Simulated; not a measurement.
## Molecular dynamics, with input and output: CH₁₂OSi₄ (part 1 of 5)

- system: CH₁₂OSi₄
- method: RKS BHLYP-D4/STO-3G

It belongs to a series of runs on one base structure; here: dynamics from the last frame of an earlier run. Figures and captions count atoms from 1; the log counts them from 0 in places.

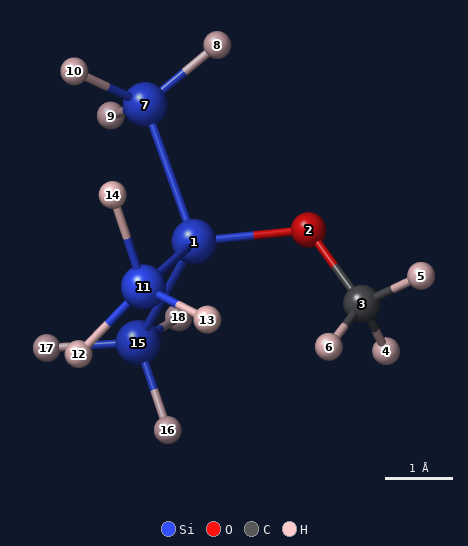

The structure as given in the input (ball-and-stick view, seen at a tilt; atoms are numbered from 1 in the order of the input).

Key numbers

```csv
quantity,value
outcome,finished
mean temperature over the second half,499 K
trajectory,"100 steps, 100 fs"
ensemble,nve
temperature in the input,400.0 K
time step,1.0 fs
potential energy (last step),−34383.3599 eV
mean-field energy (last step),−34382.6260 eV
largest force (length of the vector) (last step),3.051 eV/Å
hardware,"1 thread of Intel Xeon @ 2.50GHz (Skylake/Cascade Lake), 189 GiB of memory available, shared host"
wall time,20 min
peak memory,0.18 GiB
```

Notes

So short a trajectory is not equilibrated.

Input file
```yaml
crystal:
  periodic: [false, false, false]
  atoms:
    - { symbol: Si, position_ang: [0.031351, -0.157219, 0.022745] }
    - { symbol: O, position_ang: [0.213109, -0.324051, 1.722748] }
    - { symbol: C, position_ang: [-0.966862, -0.235184, 2.57009] }
    - { symbol: H, position_ang: [-1.439994, -1.255552, 2.774573] }
    - { symbol: H, position_ang: [-0.693596, 0.277312, 3.547153] }
    - { symbol: H, position_ang: [-1.779586, 0.367326, 2.186668] }
    - { symbol: Si, position_ang: [2.122763, -0.009893, -0.734428] }
    - { symbol: H, position_ang: [2.989425, 0.096067, 0.355058] }
    - { symbol: H, position_ang: [2.27424, -1.178542, -1.456109] }
    - { symbol: H, position_ang: [2.356929, 1.143737, -1.620672] }
    - { symbol: Si, position_ang: [-1.187485, 1.861407, -0.380785] }
    - { symbol: H, position_ang: [-2.091763, 1.456472, -1.413201] }
    - { symbol: H, position_ang: [-1.859276, 2.418817, 0.69224] }
    - { symbol: H, position_ang: [-0.026352, 2.888799, -0.69856] }
    - { symbol: Si, position_ang: [-1.071218, -1.81736, -1.080108] }
    - { symbol: H, position_ang: [-2.415778, -1.88024, -0.616013] }
    - { symbol: H, position_ang: [-1.114475, -1.847621, -2.468639] }
    - { symbol: H, position_ang: [-0.361136, -3.088761, -0.693873] }
basis:
  gaussian: { orbitals: STO-3G }
hamiltonian:
  xc: { name: BHLYP }
  dispersion: d4
md:
  timestep: 1.0
  n_steps: 100
  ensemble: nve
  temperature: 400.0
  initial_velocities: maxwell_boltzmann
  seed: 441102
```

Run as:
```bash
dft run input.yaml --threads 1 --pin off --max-ram 2048MiB --backend cpu --events-out ev --progress --plain --runs-dir out
```

Log
```
Engine: dft, x86_64-unknown-linux-gnu
Functional definition: BHLYP
  parameter a = 0.5
  exchange = (1 - a)*b88_x + a*exact_x
  correlation = lyp_c
780 factors; integrals over basis functions are off by at most 1.4e-5 eV
mean field evaluation 1: about -34380.0071 eV, gradient 2.6e1 eV
mean field evaluation 2: about -34381.0158 eV, gradient 2.2e1 eV
mean field evaluation 4: about -34382.4108 eV, gradient 4.2e-1 eV
mean field evaluation 8: about -34382.4241 eV, gradient 2.4e-2 eV
mean field -34382.42411454 eV, -1263.5307809651 hartree, gradient 2.3e-5 eV, S^2 0.000000; 0 other end points of the search recorded, 0 dependent functions left out
the calculation of the forces begins
reference -34382.42429058 eV, -1263.5307874345 hartree; 41, 41 occupied and 17, 17 virtual orbitals, 780 factors
md step     0: t =     0.00 fs  T =   400.0 K  F+E_penalty+E_count = -34383.14479959 eV  E_kin = 0.827264 eV  conserved = -34382.31753560 eV  (22 SCF iters)
these checks for a lower state are left out or cut short: starts, cluster_reference, orbital_swaps, neighbouring_geometries, increment
780 factors; integrals over basis functions are off by at most 1.3e-5 eV
mean field evaluation 16: about -34382.4153 eV, gradient 5.3e-3 eV
mean field -34382.42911075 eV, -1263.5309645726 hartree, gradient 2.1e-5 eV, S^2 0.000000; 0 other end points of the search recorded, 0 dependent functions left out
the calculation of the forces begins
reference -34382.42928628 eV, -1263.5309710233 hartree; 41, 41 occupied and 17, 17 virtual orbitals, 780 factors
md step     1: t =     1.00 fs  T =   402.6 K  F+E_penalty+E_count = -34383.14997532 eV  E_kin = 0.832653 eV  conserved = -34382.31732272 eV  (26 SCF iters, 3 dispersion substeps)
[... from here on the SCF iterations and repeated set-up lines of each step are left out, up to the last step ...]
md step     2: t =     2.00 fs  T =   451.7 K  F+E_penalty+E_count = -34383.25752482 eV  E_kin = 0.934225 eV  conserved = -34382.32329994 eV  (25 SCF iters, 3 dispersion substeps)
md step     3: t =     3.00 fs  T =   503.7 K  F+E_penalty+E_count = -34383.37519084 eV  E_kin = 1.041637 eV  conserved = -34382.33355418 eV  (25 SCF iters, 3 dispersion substeps)
md step     4: t =     4.00 fs  T =   496.7 K  F+E_penalty+E_count = -34383.36183356 eV  E_kin = 1.027254 eV  conserved = -34382.33457929 eV  (25 SCF iters, 3 dispersion substeps)
md step     5: t =     5.00 fs  T =   430.1 K  F+E_penalty+E_count = -34383.21150811 eV  E_kin = 0.889594 eV  conserved = -34382.32191396 eV  (25 SCF iters, 3 dispersion substeps)
md step     6: t =     6.00 fs  T =   382.4 K  F+E_penalty+E_count = -34383.10330509 eV  E_kin = 0.790767 eV  conserved = -34382.31253820 eV  (25 SCF iters, 3 dispersion substeps)
md step     7: t =     7.00 fs  T =   408.1 K  F+E_penalty+E_count = -34383.16390828 eV  E_kin = 0.843993 eV  conserved = -34382.31991539 eV  (25 SCF iters, 3 dispersion substeps)
md step     8: t =     8.00 fs  T =   469.1 K  F+E_penalty+E_count = -34383.29774418 eV  E_kin = 0.970104 eV  conserved = -34382.32764037 eV  (25 SCF iters, 3 dispersion substeps)
md step     9: t =     9.00 fs  T =   510.3 K  F+E_penalty+E_count = -34383.38373993 eV  E_kin = 1.055408 eV  conserved = -34382.32833174 eV  (26 SCF iters, 3 dispersion substeps)
md step    10: t =    10.00 fs  T =   514.4 K  F+E_penalty+E_count = -34383.39214042 eV  E_kin = 1.063915 eV  conserved = -34382.32822500 eV  (26 SCF iters, 3 dispersion substeps)
md step    11: t =    11.00 fs  T =   479.9 K  F+E_penalty+E_count = -34383.31969955 eV  E_kin = 0.992563 eV  conserved = -34382.32713635 eV  (26 SCF iters, 3 dispersion substeps)
md step    12: t =    12.00 fs  T =   421.9 K  F+E_penalty+E_count = -34383.19252322 eV  E_kin = 0.872506 eV  conserved = -34382.32001748 eV  (26 SCF iters, 3 dispersion substeps)
md step    13: t =    13.00 fs  T =   394.2 K  F+E_penalty+E_count = -34383.12613777 eV  E_kin = 0.815369 eV  conserved = -34382.31076827 eV  (26 SCF iters, 3 dispersion substeps)
md step    14: t =    14.00 fs  T =   451.2 K  F+E_penalty+E_count = -34383.24935210 eV  E_kin = 0.933103 eV  conserved = -34382.31624903 eV  (25 SCF iters, 3 dispersion substeps)
md step    15: t =    15.00 fs  T =   550.9 K  F+E_penalty+E_count = -34383.47541878 eV  E_kin = 1.139367 eV  conserved = -34382.33605165 eV  (25 SCF iters, 3 dispersion substeps)
md step    16: t =    16.00 fs  T =   574.3 K  F+E_penalty+E_count = -34383.52965162 eV  E_kin = 1.187643 eV  conserved = -34382.34200857 eV  (25 SCF iters, 3 dispersion substeps)
md step    17: t =    17.00 fs  T =   493.7 K  F+E_penalty+E_count = -34383.34274032 eV  E_kin = 1.021022 eV  conserved = -34382.32171815 eV  (24 SCF iters, 3 dispersion substeps)
md step    18: t =    18.00 fs  T =   435.1 K  F+E_penalty+E_count = -34383.20579539 eV  E_kin = 0.899780 eV  conserved = -34382.30601575 eV  (25 SCF iters, 3 dispersion substeps)
md step    19: t =    19.00 fs  T =   491.5 K  F+E_penalty+E_count = -34383.33639669 eV  E_kin = 1.016514 eV  conserved = -34382.31988292 eV  (25 SCF iters, 3 dispersion substeps)
md step    20: t =    20.00 fs  T =   585.2 K  F+E_penalty+E_count = -34383.54687528 eV  E_kin = 1.210191 eV  conserved = -34382.33668391 eV  (25 SCF iters, 3 dispersion substeps)
md step    21: t =    21.00 fs  T =   601.4 K  F+E_penalty+E_count = -34383.58043582 eV  E_kin = 1.243695 eV  conserved = -34382.33674039 eV  (25 SCF iters, 3 dispersion substeps)
md step    22: t =    22.00 fs  T =   525.7 K  F+E_penalty+E_count = -34383.41408301 eV  E_kin = 1.087306 eV  conserved = -34382.32677708 eV  (25 SCF iters, 3 dispersion substeps)
md step    23: t =    23.00 fs  T =   422.3 K  F+E_penalty+E_count = -34383.19084668 eV  E_kin = 0.873303 eV  conserved = -34382.31754396 eV  (25 SCF iters, 3 dispersion substeps)
md step    24: t =    24.00 fs  T =   358.7 K  F+E_penalty+E_count = -34383.05600456 eV  E_kin = 0.741754 eV  conserved = -34382.31425069 eV  (25 SCF iters, 3 dispersion substeps)
md step    25: t =    25.00 fs  T =   365.7 K  F+E_penalty+E_count = -34383.07119898 eV  E_kin = 0.756366 eV  conserved = -34382.31483322 eV  (25 SCF iters, 3 dispersion substeps)
md step    26: t =    26.00 fs  T =   438.4 K  F+E_penalty+E_count = -34383.22774034 eV  E_kin = 0.906731 eV  conserved = -34382.32100944 eV  (25 SCF iters, 3 dispersion substeps)
md step    27: t =    27.00 fs  T =   527.5 K  F+E_penalty+E_count = -34383.42564309 eV  E_kin = 1.091052 eV  conserved = -34382.33459141 eV  (25 SCF iters, 3 dispersion substeps)
md step    28: t =    28.00 fs  T =   548.4 K  F+E_penalty+E_count = -34383.47458575 eV  E_kin = 1.134112 eV  conserved = -34382.34047408 eV  (25 SCF iters, 3 dispersion substeps)
md step    29: t =    29.00 fs  T =   476.8 K  F+E_penalty+E_count = -34383.31091141 eV  E_kin = 0.986012 eV  conserved = -34382.32489978 eV  (25 SCF iters, 3 dispersion substeps)
md step    30: t =    30.00 fs  T =   412.2 K  F+E_penalty+E_count = -34383.16240435 eV  E_kin = 0.852585 eV  conserved = -34382.30981904 eV  (25 SCF iters, 3 dispersion substeps)
md step    31: t =    31.00 fs  T =   442.2 K  F+E_penalty+E_count = -34383.23470900 eV  E_kin = 0.914580 eV  conserved = -34382.32012936 eV  (25 SCF iters, 3 dispersion substeps)
md step    32: t =    32.00 fs  T =   511.7 K  F+E_penalty+E_count = -34383.39109786 eV  E_kin = 1.058224 eV  conserved = -34382.33287340 eV  (25 SCF iters, 3 dispersion substeps)
md step    33: t =    33.00 fs  T =   531.9 K  F+E_penalty+E_count = -34383.43247832 eV  E_kin = 1.099963 eV  conserved = -34382.33251496 eV  (25 SCF iters, 3 dispersion substeps)
md step    34: t =    34.00 fs  T =   488.4 K  F+E_penalty+E_count = -34383.33709388 eV  E_kin = 1.010094 eV  conserved = -34382.32699965 eV  (25 SCF iters, 3 dispersion substeps)
md step    35: t =    35.00 fs  T =   417.9 K  F+E_penalty+E_count = -34383.18385987 eV  E_kin = 0.864194 eV  conserved = -34382.31966625 eV  (25 SCF iters, 3 dispersion substeps)
md step    36: t =    36.00 fs  T =   376.3 K  F+E_penalty+E_count = -34383.09110263 eV  E_kin = 0.778349 eV  conserved = -34382.31275398 eV  (25 SCF iters, 3 dispersion substeps)
md step    37: t =    37.00 fs  T =   412.1 K  F+E_penalty+E_count = -34383.16564665 eV  E_kin = 0.852378 eV  conserved = -34382.31326829 eV  (23 SCF iters, 3 dispersion substeps)
md step    38: t =    38.00 fs  T =   519.0 K  F+E_penalty+E_count = -34383.39781063 eV  E_kin = 1.073397 eV  conserved = -34382.32441368 eV  (26 SCF iters, 3 dispersion substeps)
md step    39: t =    39.00 fs  T =   617.8 K  F+E_penalty+E_count = -34383.61746954 eV  E_kin = 1.277795 eV  conserved = -34382.33967461 eV  (25 SCF iters, 3 dispersion substeps)
md step    40: t =    40.00 fs  T =   611.9 K  F+E_penalty+E_count = -34383.60742707 eV  E_kin = 1.265513 eV  conserved = -34382.34191371 eV  (25 SCF iters, 3 dispersion substeps)
md step    41: t =    41.00 fs  T =   498.9 K  F+E_penalty+E_count = -34383.35468943 eV  E_kin = 1.031908 eV  conserved = -34382.32278178 eV  (25 SCF iters, 3 dispersion substeps)
md step    42: t =    42.00 fs  T =   405.2 K  F+E_penalty+E_count = -34383.14439840 eV  E_kin = 0.838088 eV  conserved = -34382.30630994 eV  (26 SCF iters, 3 dispersion substeps)
md step    43: t =    43.00 fs  T =   429.6 K  F+E_penalty+E_count = -34383.20642499 eV  E_kin = 0.888404 eV  conserved = -34382.31802076 eV  (26 SCF iters, 3 dispersion substeps)
md step    44: t =    44.00 fs  T =   508.4 K  F+E_penalty+E_count = -34383.38479820 eV  E_kin = 1.051522 eV  conserved = -34382.33327653 eV  (25 SCF iters, 3 dispersion substeps)
md step    45: t =    45.00 fs  T =   541.5 K  F+E_penalty+E_count = -34383.45078403 eV  E_kin = 1.120001 eV  conserved = -34382.33078253 eV  (25 SCF iters, 3 dispersion substeps)
md step    46: t =    46.00 fs  T =   525.4 K  F+E_penalty+E_count = -34383.41056350 eV  E_kin = 1.086622 eV  conserved = -34382.32394156 eV  (25 SCF iters, 3 dispersion substeps)
md step    47: t =    47.00 fs  T =   499.1 K  F+E_penalty+E_count = -34383.35455929 eV  E_kin = 1.032185 eV  conserved = -34382.32237395 eV  (25 SCF iters, 3 dispersion substeps)
md step    48: t =    48.00 fs  T =   482.1 K  F+E_penalty+E_count = -34383.31732568 eV  E_kin = 0.997098 eV  conserved = -34382.32022745 eV  (25 SCF iters, 3 dispersion substeps)
md step    49: t =    49.00 fs  T =   492.2 K  F+E_penalty+E_count = -34383.33562822 eV  E_kin = 1.017921 eV  conserved = -34382.31770754 eV  (25 SCF iters, 3 dispersion substeps)
md step    50: t =    50.00 fs  T =   540.3 K  F+E_penalty+E_count = -34383.44049161 eV  E_kin = 1.117443 eV  conserved = -34382.32304894 eV  (25 SCF iters, 3 dispersion substeps)
md step    51: t =    51.00 fs  T =   586.8 K  F+E_penalty+E_count = -34383.54887755 eV  E_kin = 1.213652 eV  conserved = -34382.33522595 eV  (25 SCF iters, 3 dispersion substeps)
md step    52: t =    52.00 fs  T =   557.3 K  F+E_penalty+E_count = -34383.49122794 eV  E_kin = 1.152668 eV  conserved = -34382.33855955 eV  (25 SCF iters, 3 dispersion substeps)
md step    53: t =    53.00 fs  T =   441.8 K  F+E_penalty+E_count = -34383.23687530 eV  E_kin = 0.913624 eV  conserved = -34382.32325101 eV  (25 SCF iters, 3 dispersion substeps)
md step    54: t =    54.00 fs  T =   345.8 K  F+E_penalty+E_count = -34383.02097179 eV  E_kin = 0.715208 eV  conserved = -34382.30576380 eV  (25 SCF iters, 3 dispersion substeps)
md step    55: t =    55.00 fs  T =   377.2 K  F+E_penalty+E_count = -34383.09246180 eV  E_kin = 0.780014 eV  conserved = -34382.31244758 eV  (25 SCF iters, 3 dispersion substeps)
md step    56: t =    56.00 fs  T =   496.9 K  F+E_penalty+E_count = -34383.35904345 eV  E_kin = 1.027604 eV  conserved = -34382.33143958 eV  (23 SCF iters, 3 dispersion substeps)
md step    57: t =    57.00 fs  T =   580.0 K  F+E_penalty+E_count = -34383.53703837 eV  E_kin = 1.199593 eV  conserved = -34382.33744523 eV  (25 SCF iters, 3 dispersion substeps)
md step    58: t =    58.00 fs  T =   571.6 K  F+E_penalty+E_count = -34383.51252203 eV  E_kin = 1.182258 eV  conserved = -34382.33026369 eV  (25 SCF iters, 3 dispersion substeps)
md step    59: t =    59.00 fs  T =   511.7 K  F+E_penalty+E_count = -34383.37892893 eV  E_kin = 1.058219 eV  conserved = -34382.32070977 eV  (25 SCF iters, 3 dispersion substeps)
md step    60: t =    60.00 fs  T =   469.0 K  F+E_penalty+E_count = -34383.28476818 eV  E_kin = 0.970052 eV  conserved = -34382.31471590 eV  (25 SCF iters, 3 dispersion substeps)
md step    61: t =    61.00 fs  T =   488.8 K  F+E_penalty+E_count = -34383.32658560 eV  E_kin = 1.010893 eV  conserved = -34382.31569297 eV  (25 SCF iters, 3 dispersion substeps)
md step    62: t =    62.00 fs  T =   560.7 K  F+E_penalty+E_count = -34383.48596475 eV  E_kin = 1.159659 eV  conserved = -34382.32630595 eV  (25 SCF iters, 3 dispersion substeps)
md step    63: t =    63.00 fs  T =   611.7 K  F+E_penalty+E_count = -34383.60349834 eV  E_kin = 1.265189 eV  conserved = -34382.33830949 eV  (25 SCF iters, 3 dispersion substeps)
md step    64: t =    64.00 fs  T =   570.6 K  F+E_penalty+E_count = -34383.51495475 eV  E_kin = 1.180192 eV  conserved = -34382.33476273 eV  (25 SCF iters, 3 dispersion substeps)
md step    65: t =    65.00 fs  T =   468.5 K  F+E_penalty+E_count = -34383.28549916 eV  E_kin = 0.968851 eV  conserved = -34382.31664827 eV  (25 SCF iters, 3 dispersion substeps)
md step    66: t =    66.00 fs  T =   421.4 K  F+E_penalty+E_count = -34383.17943369 eV  E_kin = 0.871596 eV  conserved = -34382.30783720 eV  (25 SCF iters, 3 dispersion substeps)
md step    67: t =    67.00 fs  T =   481.9 K  F+E_penalty+E_count = -34383.31802035 eV  E_kin = 0.996599 eV  conserved = -34382.32142157 eV  (26 SCF iters, 3 dispersion substeps)
md step    68: t =    68.00 fs  T =   566.5 K  F+E_penalty+E_count = -34383.50770393 eV  E_kin = 1.171557 eV  conserved = -34382.33614712 eV  (25 SCF iters, 3 dispersion substeps)
md step    69: t =    69.00 fs  T =   575.9 K  F+E_penalty+E_count = -34383.52563744 eV  E_kin = 1.190970 eV  conserved = -34382.33466694 eV  (25 SCF iters, 3 dispersion substeps)
md step    70: t =    70.00 fs  T =   506.8 K  F+E_penalty+E_count = -34383.37319532 eV  E_kin = 1.048232 eV  conserved = -34382.32496356 eV  (25 SCF iters, 3 dispersion substeps)
md step    71: t =    71.00 fs  T =   421.3 K  F+E_penalty+E_count = -34383.18865555 eV  E_kin = 0.871342 eV  conserved = -34382.31731357 eV  (25 SCF iters, 3 dispersion substeps)
md step    72: t =    72.00 fs  T =   376.5 K  F+E_penalty+E_count = -34383.09320138 eV  E_kin = 0.778652 eV  conserved = -34382.31454903 eV  (25 SCF iters, 3 dispersion substeps)
md step    73: t =    73.00 fs  T =   397.1 K  F+E_penalty+E_count = -34383.13668232 eV  E_kin = 0.821224 eV  conserved = -34382.31545855 eV  (25 SCF iters, 3 dispersion substeps)
md step    74: t =    74.00 fs  T =   476.2 K  F+E_penalty+E_count = -34383.30593549 eV  E_kin = 0.984799 eV  conserved = -34382.32113611 eV  (25 SCF iters, 3 dispersion substeps)
md step    75: t =    75.00 fs  T =   568.9 K  F+E_penalty+E_count = -34383.50921161 eV  E_kin = 1.176561 eV  conserved = -34382.33265102 eV  (23 SCF iters, 3 dispersion substeps)
md step    76: t =    76.00 fs  T =   601.7 K  F+E_penalty+E_count = -34383.58191650 eV  E_kin = 1.244410 eV  conserved = -34382.33750625 eV  (25 SCF iters, 3 dispersion substeps)
md step    77: t =    77.00 fs  T =   552.8 K  F+E_penalty+E_count = -34383.46802504 eV  E_kin = 1.143270 eV  conserved = -34382.32475468 eV  (25 SCF iters, 3 dispersion substeps)
md step    78: t =    78.00 fs  T =   504.5 K  F+E_penalty+E_count = -34383.35509397 eV  E_kin = 1.043351 eV  conserved = -34382.31174262 eV  (25 SCF iters, 3 dispersion substeps)
md step    79: t =    79.00 fs  T =   533.3 K  F+E_penalty+E_count = -34383.42343799 eV  E_kin = 1.102859 eV  conserved = -34382.32057945 eV  (25 SCF iters, 3 dispersion substeps)
md step    80: t =    80.00 fs  T =   590.3 K  F+E_penalty+E_count = -34383.55554623 eV  E_kin = 1.220768 eV  conserved = -34382.33477847 eV  (25 SCF iters, 3 dispersion substeps)
md step    81: t =    81.00 fs  T =   583.8 K  F+E_penalty+E_count = -34383.54234536 eV  E_kin = 1.207369 eV  conserved = -34382.33497591 eV  (25 SCF iters, 3 dispersion substeps)
md step    82: t =    82.00 fs  T =   500.0 K  F+E_penalty+E_count = -34383.36061826 eV  E_kin = 1.034105 eV  conserved = -34382.32651357 eV  (25 SCF iters, 3 dispersion substeps)
md step    83: t =    83.00 fs  T =   394.5 K  F+E_penalty+E_count = -34383.13229647 eV  E_kin = 0.815824 eV  conserved = -34382.31647277 eV  (25 SCF iters, 3 dispersion substeps)
md step    84: t =    84.00 fs  T =   340.6 K  F+E_penalty+E_count = -34383.01426589 eV  E_kin = 0.704351 eV  conserved = -34382.30991502 eV  (25 SCF iters, 3 dispersion substeps)
md step    85: t =    85.00 fs  T =   383.7 K  F+E_penalty+E_count = -34383.10644375 eV  E_kin = 0.793523 eV  conserved = -34382.31292117 eV  (25 SCF iters, 3 dispersion substeps)
md step    86: t =    86.00 fs  T =   501.8 K  F+E_penalty+E_count = -34383.36267214 eV  E_kin = 1.037726 eV  conserved = -34382.32494598 eV  (25 SCF iters, 3 dispersion substeps)
md step    87: t =    87.00 fs  T =   610.5 K  F+E_penalty+E_count = -34383.60056979 eV  E_kin = 1.262591 eV  conserved = -34382.33797902 eV  (25 SCF iters, 3 dispersion substeps)
md step    88: t =    88.00 fs  T =   625.4 K  F+E_penalty+E_count = -34383.63244682 eV  E_kin = 1.293372 eV  conserved = -34382.33907515 eV  (25 SCF iters, 3 dispersion substeps)
md step    89: t =    89.00 fs  T =   547.1 K  F+E_penalty+E_count = -34383.45571355 eV  E_kin = 1.131563 eV  conserved = -34382.32415024 eV  (25 SCF iters, 3 dispersion substeps)
md step    90: t =    90.00 fs  T =   475.9 K  F+E_penalty+E_count = -34383.29487834 eV  E_kin = 0.984255 eV  conserved = -34382.31062324 eV  (25 SCF iters, 3 dispersion substeps)
md step    91: t =    91.00 fs  T =   493.5 K  F+E_penalty+E_count = -34383.33953102 eV  E_kin = 1.020701 eV  conserved = -34382.31882975 eV  (25 SCF iters, 3 dispersion substeps)
md step    92: t =    92.00 fs  T =   551.6 K  F+E_penalty+E_count = -34383.47537115 eV  E_kin = 1.140800 eV  conserved = -34382.33457104 eV  (25 SCF iters, 3 dispersion substeps)
md step    93: t =    93.00 fs  T =   550.6 K  F+E_penalty+E_count = -34383.47417263 eV  E_kin = 1.138818 eV  conserved = -34382.33535425 eV  (25 SCF iters, 3 dispersion substeps)
md step    94: t =    94.00 fs  T =   474.3 K  F+E_penalty+E_count = -34383.30673061 eV  E_kin = 0.981021 eV  conserved = -34382.32570934 eV  (23 SCF iters, 3 dispersion substeps)
md step    95: t =    95.00 fs  T =   384.2 K  F+E_penalty+E_count = -34383.11060285 eV  E_kin = 0.794549 eV  conserved = -34382.31605395 eV  (25 SCF iters, 3 dispersion substeps)
md step    96: t =    96.00 fs  T =   349.8 K  F+E_penalty+E_count = -34383.03554838 eV  E_kin = 0.723340 eV  conserved = -34382.31220823 eV  (26 SCF iters, 3 dispersion substeps)
md step    97: t =    97.00 fs  T =   396.8 K  F+E_penalty+E_count = -34383.13900500 eV  E_kin = 0.820681 eV  conserved = -34382.31832422 eV  (26 SCF iters, 3 dispersion substeps)
md step    98: t =    98.00 fs  T =   483.2 K  F+E_penalty+E_count = -34383.32920471 eV  E_kin = 0.999387 eV  conserved = -34382.32981726 eV  (26 SCF iters, 3 dispersion substeps)
```
